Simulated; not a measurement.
## Single-point calculation of C$_{5}$H$_{9}$AlO$_{2}$

C$_{5}$H$_{9}$AlO$_{2}$, set up with RKS B3LYP-D3/def2-TZVPP.

The geometry comes from this level: PBE0-D4/def2-TZVP.

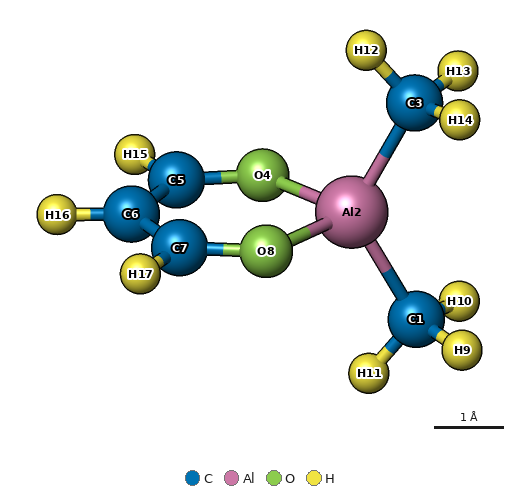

Figure 1. The input geometry (ball-and-stick view, seen at a tilt; atoms are numbered from 1 in the order of the input). Sticks mark near contacts. Bond lengths as drawn: Al–C 1.95 Å, Al–O 1.86 Å, C–C 1.39 Å, C–H 1.08 to 1.10 Å and C–O 1.26 Å.

## Input
```yaml
crystal:
  periodic: [false, false, false]
  atoms:
    - {symbol: C, position_ang: [0.319501, -1.064146, -2.131048]}
    - {symbol: Al, position_ang: [0.574190, -0.342258, -0.334688]}
    - {symbol: C, position_ang: [2.258253, -0.465476, 0.646028]}
    - {symbol: O, position_ang: [-0.007908, 1.425334, -0.307903]}
    - {symbol: C, position_ang: [-1.014641, 1.871097, 0.311839]}
    - {symbol: C, position_ang: [-1.888828, 1.122787, 1.092487]}
    - {symbol: C, position_ang: [-1.722982, -0.247162, 1.263764]}
    - {symbol: O, position_ang: [-0.802527, -0.950842, 0.759905]}
    - {symbol: H, position_ang: [0.500618, -2.143677, -2.161614]}
    - {symbol: H, position_ang: [1.008167, -0.608569, -2.850305]}
    - {symbol: H, position_ang: [-0.695332, -0.896739, -2.505921]}
    - {symbol: H, position_ang: [2.198647, 0.004277, 1.633081]}
    - {symbol: H, position_ang: [3.076903, 0.021617, 0.105993]}
    - {symbol: H, position_ang: [2.559076, -1.506754, 0.802169]}
    - {symbol: H, position_ang: [-1.198515, 2.946329, 0.212012]}
    - {symbol: H, position_ang: [-2.718853, 1.617647, 1.576023]}
    - {symbol: H, position_ang: [-2.445758, -0.783454, 1.888186]}
basis:
  gaussian: {orbitals: def2-TZVPP, final_grid: {core_spheres: 20, valence_spheres: 16, degree: 47}}
hamiltonian: {xc: {name: B3LYP-D3}}
output: {forces: true}
```

Launch command:
```bash
dft run in.yaml --threads 4 --pin off --events-out ev --progress --plain --max-ram 66560MiB --backend cuda --devices 0, --max-vram 37GiB
```

## What the program printed
```
Error: YAML parse error: error: line 23 column 19: hamiltonian.xc: no functional is named "B3LYP-D3"; the names, which are not case-sensitive, are SVWN5, SPW92, PBE, PBE0, PBEsol, revPBE, revPBE0, RPBE, rPW86-PBE, HSE06, wPBEh, LC-wPBE, HISS, HF, BLYP, B3LYP, B3LYP5, BHLYP, CAM-B3LYP, r2SCAN, r2SCANh, r2SCAN0, r2SCAN50, B97, wB97, wB97X, wB97X-V, B97M-V, wB97M-V, B2PLYP, B2GP-PLYP, PBE0-DH, PBE-QIDH
  --> <input>:23:19
   |
21 | basis:
22 |   gaussian: {orbitals: def2-TZVPP, final_grid: {core_spheres: 20, valence_spheres: …
23 | hamiltonian: {xc: {name: B3LYP-D3}}
   |                   ^ hamiltonian.xc: no functional is named "B3LYP-D3"; the names, which are not case-sensitive, are SVWN5, SPW92, PBE, PBE0, PBEsol, revPBE, revPBE0, RPBE, rPW86-PBE, HSE06, wPBEh, LC-wPBE, HISS, HF, BLYP, B3LYP, B3LYP5, BHLYP, CAM-B3LYP, r2SCAN, r2SCANh, r2SCAN0, r2SCAN50, B97, wB97, wB97X, wB97X-V, B97M-V, wB97M-V, B2PLYP, B2GP-PLYP, PBE0-DH, PBE-QIDH
24 | output: {forces: true}
   |
```

## Outcome

- outcome: refused by the program
- hardware: 4 CPU threads, shared host

## What went wrong

The input was spoiled on purpose: method. The program refused the input: “YAML parse error: error: line 23 column 19: hamiltonian.xc: no functional is named "B3LYP-D3" …”

Cost: the run behind this (17 atoms in its input) lasted 0.05 s of wall time on one NVIDIA H100 GPU, with 4 threads of AMD EPYC 7R13. The machine and GPU were shared with other jobs. The program was a development build.
